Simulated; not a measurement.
Single-point calculation of K

K (P6/mmm, 1 atom in the cell), computed with DFT, PBE, plane waves, PAW, no spin polarisation.

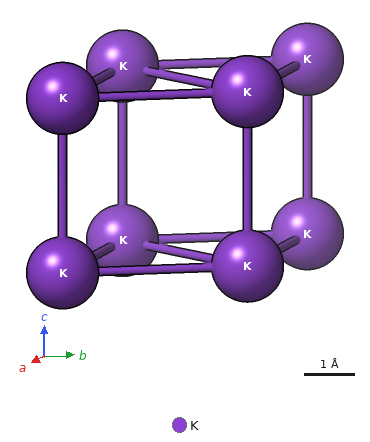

Figure 1. The structure (ball-and-stick view of the cell of the calculation, seen slightly off an axis). An atom can appear more than once, as a periodic image. Near neighbours in the periodic cell (some may lie outside the picture): K has 8 K at 3.61 to 3.84 Å.

**The input**
```yaml
crystal:
  lattice:
    - [3.8377823293, 0.0, 0.0]
    - [-1.9188911646, 3.3236169914, 0.0]
    - [0.0, 0.0, 3.6075153896]
  atoms:
    - { symbol: K, position: [0.0, 0.0, 0.0] }
kpoints:
  mp_grid: { grid: [10, 10, 9] }
scf:
  occupations: { method: fermi_dirac, width: 0.08 }
  mixing: { algorithm: broyden, beta: 0.3, ndim: 8 }
hamiltonian:
  xc: pbe
  pseudopotentials: { kind: paw }
output:
  forces: true
  stress: true
  eigenvalues: true
  populations: true
basis:
  ecutrho_ratio: 9
```

Launch command:
```bash
dft run input.yaml --threads 1 --pin off --max-ram 2048MiB --backend cpu --events-out ev --progress --plain --runs-dir out
```

**The program's output**
```
Engine: dft, aarch64-unknown-linux-gnu
Pseudopotentials: kind: paw
Pseudopotential: K, paw, valence charge 9, recommended cutoff 420 eV (normal), K.paw
Functional definition: PBE
  parameter kappa = 0.804
  parameter beta = 0.06672455060314922
  exchange = pbe_x(kappa = kappa, mu = beta*pi^2/3)
  correlation = pbe_c(beta = beta)
Crystal: 1 atoms, lattice volume = 46.015 Å³
Basis set: ecut = 420 eV, 889 PW (Γ), exchange–correlation on 80×80×80 points (8 copies of the dense FFT grid, shifted against one another)
Bands: 9, of which v1, the nominal top of the filled ones, is band 5 counted from 1 (4 counted from 0)
Symmetry: 24 space group operations
Space group: P6/mmm (ITA 191), of the structure as read, at distance tolerance 3.6e-5 Å
k-points: 70 of 900
Non-local potential: K, projectors of the file, l = 0: 3, l = 1: 2, l = 2: 2
PAW form: soft (Blöchl's): semilocal exchange-correlation on the pseudo side does not see the compensation charge
PAW one-centre angular grid: K, 110 points (default); XC on 64 Gauss nodes
Initial density: superposition of atomic densities (neutral atoms: chi_scale 0, normalization atom), corrected by the library's trained network
Initial wavefunctions: pseudopotential atomic-orbital guess
Functional: x = pbe(κ = 0.804, μ = 0.2195149727645171), c = pbe(β = 0.06672455060314922)
SCF iter   1: F=—  HF=-1537.467840 eV  |F-HF|=—  |Δ(HF+E_count)|=         —  Δρ=6.34e-4  dr2=3.20e-4  ethr=1.77e-3  ⟨swp⟩=5.2  Hψ=4694  notcnv=0
preconditioner: auto → none  [metal: Δε(μ)=0.026 eV  Ē_g=4.582 eV  σ=0.080 eV  W_gap=0.08  n_scr=8 (ndim 8)  ℏωp=5.5 eV  f_vac=0.000  D(μ)=0.90/eV (n_scr^D=2)  sad-step TF]
SCF iter   2: F=—  HF=-1537.467743 eV  |F-HF|=—  |Δ(HF+E_count)|=   9.72e-5  Δρ=5.15e-4  dr2=2.00e-4  ethr=3.56e-6  ⟨swp⟩=2.6  Hψ=1510  notcnv=0  κ⁻¹=1.0e0(r=1)
SCF iter   3: F=—  HF=-1537.467757 eV  |F-HF|=—  |Δ(HF+E_count)|=   1.34e-5  Δρ=1.77e-4  dr2=3.21e-5  ethr=2.23e-6  ⟨swp⟩=1.6  Hψ=750  notcnv=0  κ⁻¹=7.6e-2(r=2)
SCF iter   4: F=—  HF=-1537.467759 eV  |F-HF|=—  |Δ(HF+E_count)|=   2.89e-6  Δρ=1.14e-4  dr2=3.20e-6  ethr=3.56e-7  ⟨swp⟩=1.8  Hψ=700  notcnv=0  κ⁻¹=1.5e-3(r=3)
SCF iter   5: F=—  HF=-1537.467760 eV  |F-HF|=—  |Δ(HF+E_count)|=   1.29e-7  Δρ=2.30e-5  dr2=1.97e-7  ethr=3.56e-8  ⟨swp⟩=2.2  Hψ=912  notcnv=0  κ⁻¹=4.7e-5(r=4)
SCF iter   6: F=-1537.467760 eV  HF=-1537.467760 eV  |F-HF|=2.11e-9  |Δ(HF+E_count)|=   2.09e-7  Δρ=4.55e-6  dr2=5.44e-9  ethr=1.11e-9  ⟨swp⟩=5.0  Hψ=3323  notcnv=0
SCF 1 converged in 6 iterations: F = -1537.467760 eV  dr2 = 5.44e-9
  greatest PAW one-centre occupation: 0.989 electrons in one spin orbital (limit 2), on the K atom at site 0 (counted from 0), in its partial waves of l = 0
SCF converged after 6 iterations
Stability not checked: this state was not tested for a lower state beside it, because the mixer in use, unlike msr1, does not test its closes by its own steps (another_mixer; see scf.mixing.algorithm and scf.lower_state_search)
Free energy (F): -1537.467760 eV
Harris-Foulkes:  -1537.467760 eV  (|F-HF|=2.11e-9)
Internal energy: -1537.449571 eV  (E = F + TS)
E sigma→0 (E₀):  -1537.458665 eV
Entropy (-TS):   -0.018189 eV (-18.189 meV/atom)
Fermi energy:    4.274986 eV
--- Per-component energies (eV) ---
  E_band       = -121.119260
  E_kinetic    = 253.811212
  E_local      = -649.937398  (includes V_loc(G=0)·N_el)
  E_nonlocal   = 13.361841
  E_hartree    = 227.459640
  E_xc         = -134.569979
  E_vxc        = -164.133088  (∫ρ·V_xc dr)
  E_paw        = -782.033245  (= ΣΔE_a)
  E_vpaw       = -29.142467  (= ΣTr[D̂ρ^β])
  E_aug_tail   = -0.000000  (compensation charges beyond the density's cutoff)
  E_ewald      = -465.541642
  E_smearing   = -0.018189  (= −TS)
  E_closure    = 0.000000  (closes the sum)
  Σ components = -1537.467760   (vs F -1537.467760, Δ=0.00e0)
--- Forces (eV/Å), atoms counted from 1 ---
  atom   1  K      0.00000000     0.00000000     0.00000000
  max |Σ_I F_I| component: 0.00e0 eV/Å
--- Stress (GPa, compression-positive) ---
        4.262502       0.000000       0.000000
        0.000000       4.262502       0.000000
        0.000000       0.000000       3.941500
  P = ⅓ Tr σ = 4.1555 GPa (41.555 kbar)
--- Band table (eV; the first three rows and the last of 70) ---
  k-point 0: bands = ["-27.9541", "-11.2840", "-11.2840", "-11.2571", "1.3919", "7.1462", "8.7256", "8.7256", "11.6517"]
  k-point 1: bands = ["-27.9498", "-11.3088", "-11.2796", "-11.2796", "1.5708", "7.1245", "8.7916", "8.7916", "11.3335"]
  k-point 2: bands = ["-27.9388", "-11.4370", "-11.2685", "-11.2685", "2.0824", "6.8569", "8.9697", "8.9697", "10.7107"]
  k-point 69: bands = ["-27.8790", "-11.5830", "-11.5104", "-11.4456", "5.5673", "6.3211", "7.6513", "7.6663", "9.6179"]
--- Löwdin populations: 1 site ---
  site symbol       q [e]
     0      K      8.9486
  spilling = 0.005710 (of n_electrons = 9.000000)
```

**File populations.tsv**
```
# site	symbol	l	j	q
# orbitals = lowdin
# n_electrons = 9.000000
# spilling = 0.005710
0	K	0_3S	-	1.985002
0	K	0_4S	-	0.970124
0	K	1_3P	-	5.993481
```

**Key numbers**

```csv
quantity,value
outcome,converged
space group (tolerance 0.01 Å),P6/mmm (191)
electrons treated,9
free energy,−1537.4678 eV
Fermi energy,4.275 eV
pressure,4.16 GPa
largest force (length of the vector),under 0.001 eV/Å
hardware,"1 thread of Arm Neoverse V1, 112 GiB of memory available, shared host"
wall time,2.4 s
peak memory,0.32 GiB
```

Settings chosen away from the usual ones: basis.ecutrho_ratio = 9, scf.mixing.algorithm = "broyden", scf.mixing.beta = 0.3, scf.mixing.ndim = 8.
